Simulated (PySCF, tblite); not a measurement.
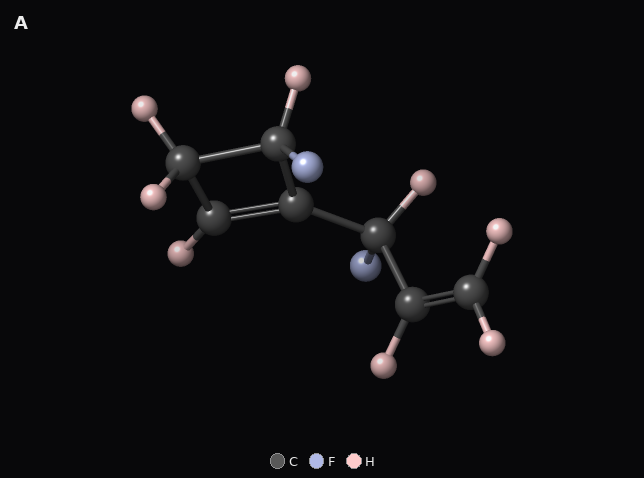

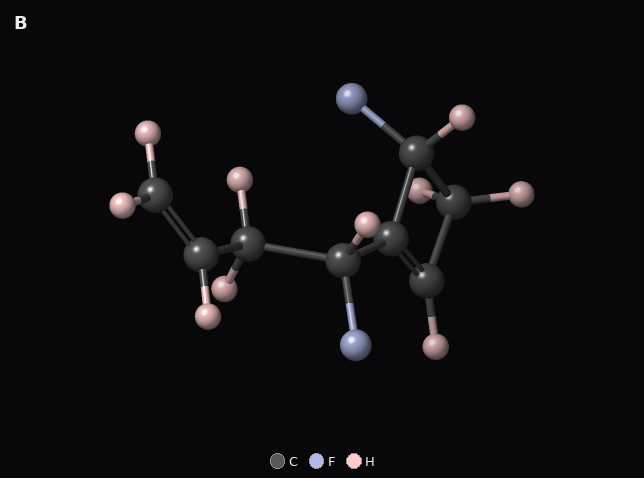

Two related species, optimised with GFN2-xTB; properties computed with PySCF 2.14.0. Both: charge 0, singlet.

### Identify both.

A is C7H8F2 (C=C[C@@H](F)C1=CC[C@H]1F), B is C8H10F2 (C=CC[C@@H](F)C1=CC[C@H]1F).

Compare them. With PBE0/pcSseg-1: dipole moment (D), HOMO–LUMO gap (eV), HOMO energy (Kohn–Sham orbital) (eV).

```tsv
quantity	A	B
dipole moment (D)	0.98	1.10
HOMO–LUMO gap (eV)	6.98	7.25
HOMO energy (Kohn–Sham orbital) (eV)	−7.54	−7.49
```

Each is one conformer, and GFN2-xTB frequency runs at these geometries show minima.

Run times: 4 timed runs behind this (inputs of 17 to 20 atoms) took 0.89 to 83 s of wall time each, on one thread of Arm Neoverse N1. The hosts were shared with other jobs.
